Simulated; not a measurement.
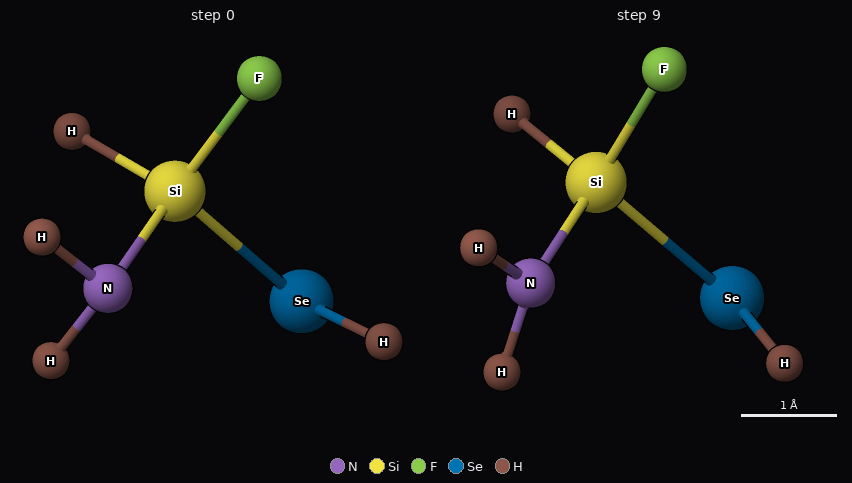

The structure of SiNH₄SeF (coarse preliminary run) before (left) and after (right) a relaxation, at one scale.

The picture is a ball-and-stick view, seen at a tilt.

The start comes from a force field.

Theory: RKS PBE-D4/def2-SVP. Settings: force threshold 0.03 eV/Å; at most 200 steps.

> Describe what moved and what it gained.

Over 6 accepted moves (9 points after the start) the energy falls by 7.22 kcal/mol. Largest force component: 1.9 eV/Å at the start, 0.0081 eV/Å at the end. The line search rejected the trial steps at points 3, 6, 8 of the run, counted from 0. An H atom moves most after the best rigid fit: 0.35 Å. By element the largest moves are H 0.35 Å, F 0.25 Å, Si 0.12 Å, N 0.09 Å, Se 0.07 Å. Near-neighbour distances that change, for instance: H–Se 1.564 → 1.486 Å, H–N 1.080 → 1.021 Å, Se–Si 2.237 → 2.282 Å, F–Si 1.669 → 1.640 Å. Among the angles between lasting bonds that change: N–Si–H 109.3° → 120.1°, Si–N–H 109.7° → 120.1°, Si–N–H 111.2° → 120.6°. The run took of the order of 40 core-seconds on a shared host.
